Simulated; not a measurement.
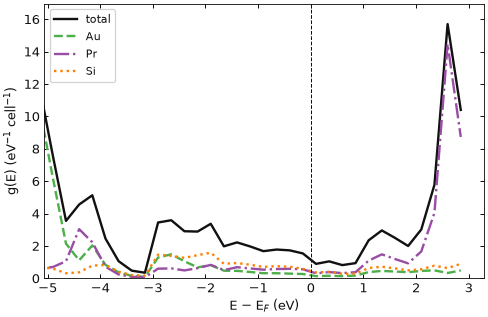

Density of states. Energies are counted from the Fermi level. The partial curves are projected on Löwdin-orthogonalised atomic shells.

Structure: PrSi₂Au₂, space group P1, 5 atoms in the cell, a distorted cell.

Computed with an electronic-structure code: DFT with r2SCAN, PAW plane waves, Ueff = 7.04 eV on Pr f, no spin polarisation, 5×5×4 k mesh, 500 eV cutoff, Fermi-Dirac smearing of 0.1 eV.

Q: Metal or insulator, and how many states lie at the Fermi level?

A: It is a metal. The density of states at the Fermi level is about 1.2 per eV and cell (mean within 0.25 eV), or 0.24 per atom.

Q: Which states dominate at the Fermi level?

A: By projected weight, the states within 0.3 eV of the Fermi level are Si (45 %), Pr (40 %) and Au (20 %).

Q: Where is the tallest peak in the window, and which states make it?

A: The tallest peak in the window is at 2.6 eV; by projected weight it is Pr almost alone.

The open f shell carries no moment in this run, so this isn't likely the ground state. This magnetic state lies 387 meV an atom above the lowest one found. The atoms aren't at rest in this cell (largest force 1.6 eV/Å), so the relaxed material can differ. Spin-orbit coupling is left out, which matters for Au and Pr.

Timing: the run behind this (5 atoms in its input) took 2.8 min on one thread of AMD EPYC 9R14 (Zen 4). Command: `dft run input.yaml --threads 1 --pin off --max-ram 2560MiB --backend cpu --events-out ev --progress --plain --runs-dir out`. The host was shared, and the program was a development build.
